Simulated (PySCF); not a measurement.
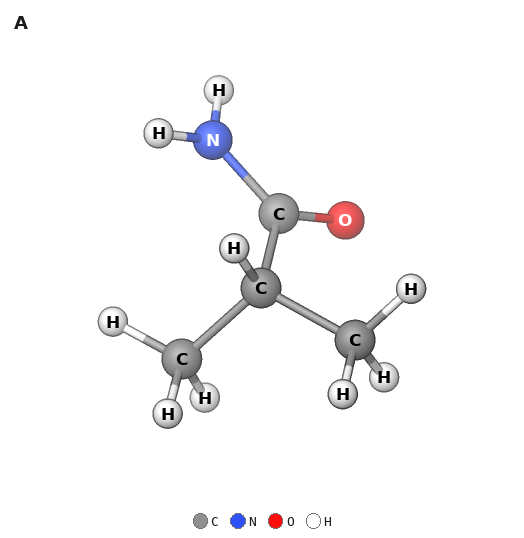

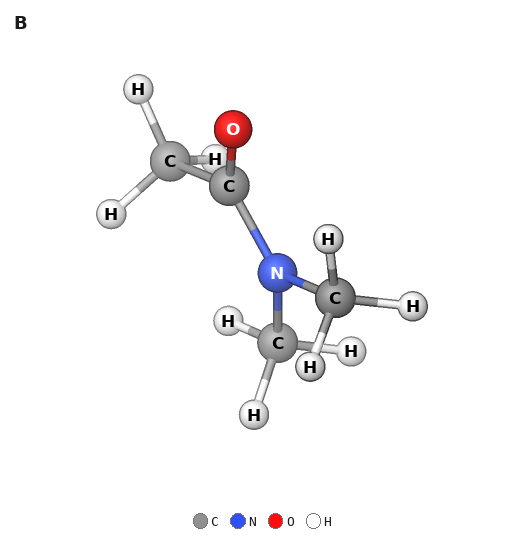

Depth is shown by fading: the farther an atom, the more it takes the colour of the background. The computed structure is the end point of a PBE0-D3(BJ)/def2-SVP optimisation. No frequency run is at hand to confirm it as a minimum.

Can A be turned into B by a rotation alone?

No. They are constitutional isomers of C4H9NO: A is CC(C)C(N)=O, B is CC(=O)N(C)C

Timing: of two timed runs behind this (PBE0-D3(BJ)/def2-SVP geometry optimisation), the shorter took 33 s of wall time and the longer 56 s, on one thread of Intel Xeon at 2.3 GHz (where recorded). Some shared hosts.
